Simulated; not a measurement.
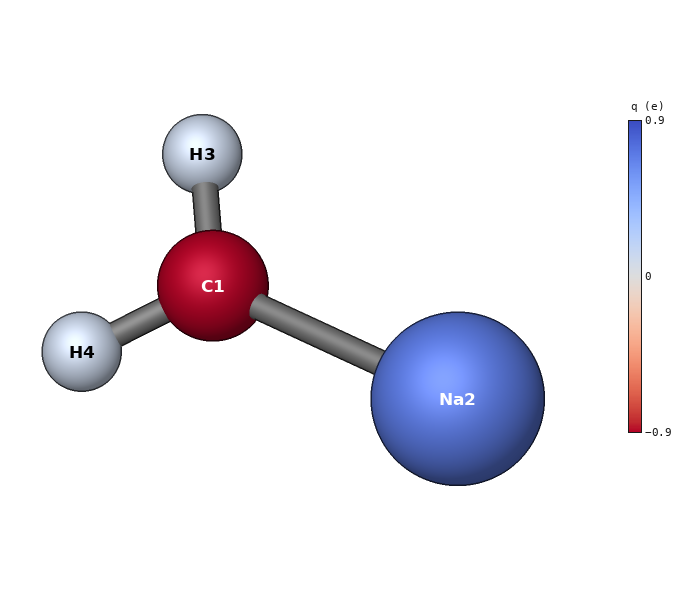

Atoms are coloured by their Mulliken charges. Charge 0, doublet. The geometry was computed by an optimisation with PBE0-D4/def2-TZVP. No frequency run is at hand to confirm it as a minimum. Method: UKS PBE0-D4/def2-TZVP.

Give the Mulliken charges atom by atom.

| atom | value (e) |
| --- | --- |
| C1 | −0.89 |
| Na2 | 0.69 |
| H3 | 0.10 |
| H4 | 0.10 |

Mulliken values depend strongly on the basis set and can even reverse the polarity of a bond.

Cost: the PBE0-D4/def2-TZVP relaxation behind this (4 atoms in its input) needed 15 s of wall time on 2 threads of Arm Neoverse N1. The host was shared, so the time is rough. The program was a development build.
